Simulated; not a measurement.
**Relative energies of C4H10S isomers**

5 of its isomers, all singlets with charge 0: A = diethyl sulfide `CCSCC`; B = methyl propyl sulfide `CCCSC`; C = 2-methyl-2-propanethiol `CC(C)(C)S`; D = 1-butanethiol `CCCCS`; E = isopropyl methyl sulfide `CSC(C)C`.

Shapes, held fixed at every level: PBE0-D4/def2-TZVP. Flexible molecules stand in one conformer, not always the lowest. Programs: an electronic-structure code.

Enthalpies at 298 K in kJ/mol, with harmonic thermal terms from PBE0-D4/def2-TZVP. Measured gas-phase heats of formation: A CRC Handbook of Chemistry and Physics; B CRC Handbook of Chemistry and Physics; C CRC Handbook of Chemistry and Physics; D CRC Handbook of Chemistry and Physics; E CRC Handbook of Chemistry and Physics.

```
               level                    kind  B − A  C − A  D − A  E − A
         HF/def2-SVP            Hartree–Fock   -0.3  -27.5  -20.8   -0.7
   PBE-D4/def2-TZVPP                     GGA   +1.6  -17.3   -1.2   -2.0
r2SCAN-D4/def2-TZVPP                meta-GGA   +1.5  -22.3   -3.8   -3.1
 B3LYP-D4/def2-TZVPP           global hybrid   +1.6  -18.7   -2.8   -2.1
  PBE0-D4/def2-TZVPP           global hybrid   +1.1  -19.5   -4.2   -2.2
  wB97X-V/def2-TZVPP  range-separated hybrid   +0.8  -22.7   -6.3   -3.0
    CCSD(T)/def2-SVP   coupled cluster or CI   +1.3  -40.5  -17.5   -4.1
CCSD(T)/CBS estimate   coupled cluster or CI   +1.7  -26.6   -6.2   -3.7
            measured              experiment   +1.3  -26.1   -4.5   -7.0
```

Experiment puts C lowest of these. All levels agree on that. Mean absolute errors: CCSD(T)/CBS estimate 1.5; r2SCAN-D4/def2-TZVPP 2.2; wB97X-V/def2-TZVPP 2.4; PBE0-D4/def2-TZVPP 3.0; B3LYP-D4/def2-TZVPP 3.6; PBE-D4/def2-TZVPP 4.4; HF/def2-SVP 6.4; CCSD(T)/def2-SVP 7.6 kJ/mol. The CBS estimate extrapolates MP2 from def2-TZVPP and def2-QZVPP and adds CCSD(T) − MP2 in the triple-zeta set, cores frozen. Gaps this small can turn on the conformers taken.

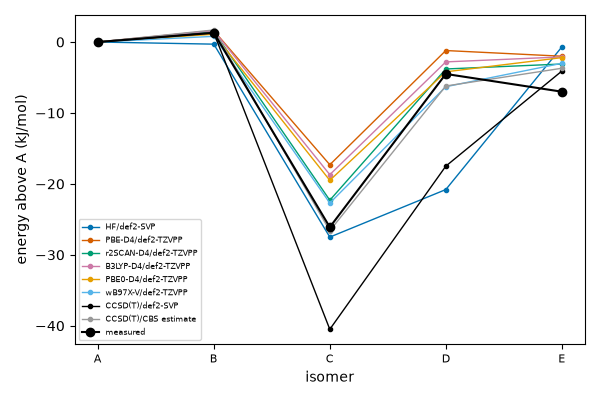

Relative energies of the isomers.

Timing: 35 of the runs behind this (inputs of 15 atoms) took 2.8 s to 5.1 min of wall time each (median 7 s), on 4 threads of various Arm Neoverse and Intel Xeon processors. For example: PBE-D4/def2-TZVPP single point (5 runs), 2.8 to 4.3 s each; r2SCAN-D4/def2-TZVPP single point (5 runs), 5.5 to 7.5 s each; CCSD(T)/def2-SVP single point (5 runs), 6.5 to 12 s each; PBE0-D4/def2-TZVP vibrational analysis (5 runs), 3.5 to 5.1 min each. This isn't a like-for-like benchmark. The hosts were shared with other jobs. The program was a development build.
